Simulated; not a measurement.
# Diamond(111) ending in F, face by face

A diamond(111) slab of 6 atomic planes whose upper face ends in F on 25 % of the surface atoms and hydrogen on the rest, and whose lower face ends in hydrogen (a = 2.522 Å in the plane for the 1 × 1 cell; the run's own cell, to which the k-points belong, is 2 × 2). Each panel weighs the states by their share in the outer region on that side and the vacuum beyond, unfolded onto the zone of the 1 × 1 surface cell. Taken from a PBE calculation by the program (a plane-wave cutoff of 420 eV and 6 × 6 × 1 k-points). Zero is the highest filled state on the path.

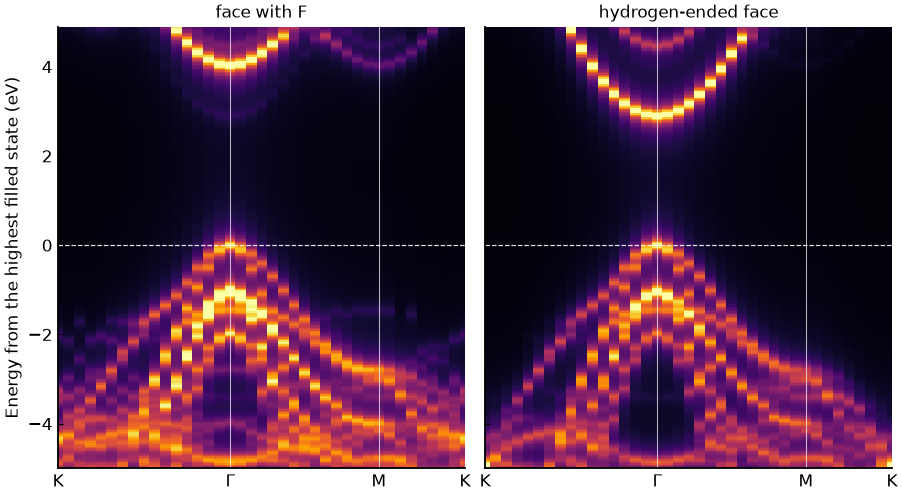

Some levels keep to one side. These, for example, have over 60 % of the weight in the outer layers of one face and under 10 % in those of the other:

```
            held by  point  energy (eV)  share there (%)  share at the other face (%)
        face with F      Γ         4.03               87                            1
hydrogen-ended face      Γ         2.89               86                            2
hydrogen-ended face      K        −4.98               85                            2
```

For comparison, half of the levels shown have more than 35 % of their weight in the outer layers with F and more than 33 % in those of the other face. In so thin a slab bulk bands appear as separate lines too, which reach both faces. Empty levels, the lowest ones included, can lie mostly in the vacuum beyond the atoms, which counts to the nearer face. For this picture levels are drawn 200 meV wide (full width at half height); bright means much weight. Each panel has its own colour scale. Spin–orbit coupling is left out.

Run time: 95 s on 4 threads of Arm Neoverse V1, shared host (SCF, states at listed k-points and DOS, PBE, H7C24F, 32 atoms, k-mesh 6×6×1, cutoff 420 eV).
